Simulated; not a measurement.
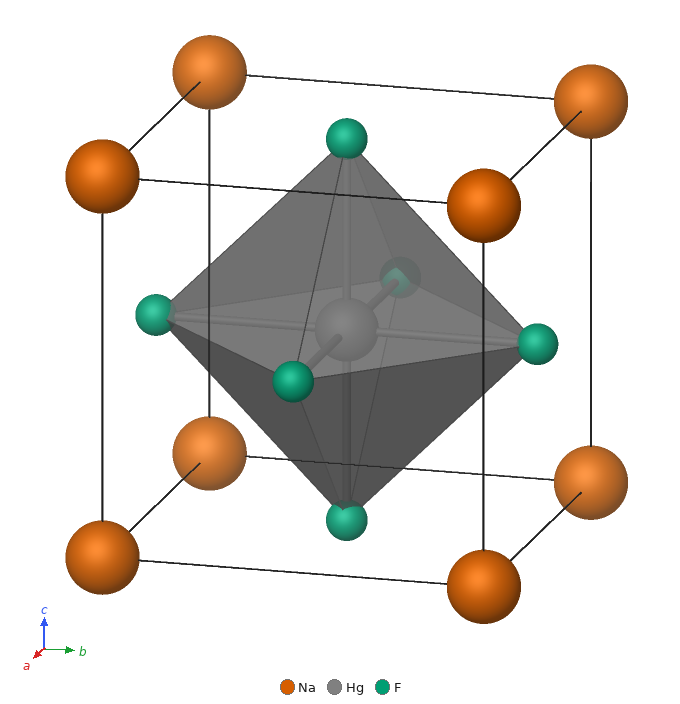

A polyhedral picture of a crystal structure, seen slightly off an axis. The parallelepiped is the conventional unit cell.

NaHgF₃, cubic perovskite, space group Pm-3m (No. 221), a = 4.499 Å, b = 4.499 Å, c = 4.499 Å, α = 90.00°, β = 90.00°, γ = 90.00°. The structure comes from a structure type filled with these elements by a generator (whether the compound takes this form wasn't checked). Earlier steps of the study may have refined or changed the cell and positions. It went into a calculation with the program.

This one geometry was computed with an electronic-structure code (DFT, plane waves, PAW) at three levels of theory: r2SCAN, HSE06 and PBE. It was relaxed beforehand with r2SCAN.

> Which level gives the highest pressure at this volume, and what does that say about its equilibrium volume?

Highest: PBE (2.3 GPa), which points to the largest equilibrium volume. Lowest, with the smallest volume: r2SCAN (0.0 GPa) and HSE06 (0.5 GPa). Levels within 0.5 GPa of each other can't be told apart.

> How does the band gap change with the level of theory?

PBE: a gap of 0.33 eV, indirect; r2SCAN: a gap of 0.88 eV, indirect; HSE06: a gap of 2.04 eV, indirect.

> Collect the results in a table.

| level | cutoff (eV) | k-mesh of the run's cell | gap (eV) | pressure (GPa) |
| --- | --- | --- | --- | --- |
| r2SCAN | 500 | 6×6×6 | 0.88 | 0.0 |
| HSE06 | 420 | 4×4×4 | 2.04 | 0.5 |
| PBE | 420 | 6×6×6 | 0.33 | 2.3 |

Gaps are taken on the k-mesh, the band path or extra points of each run.

Wall times with 5 atoms in the input: PBE single point, 3.4 s; r2SCAN single point, 9.5 s; HSE06 single point, 78 s. They ran on 2 threads of Arm Neoverse N1. Launch command: `dft run input.yaml --threads 2 --pin off --max-ram 2211MiB --backend cpu --events-out ev --progress --plain --runs-dir out`. This isn't a like-for-like benchmark. The hosts were shared with other jobs. The program was a development build.
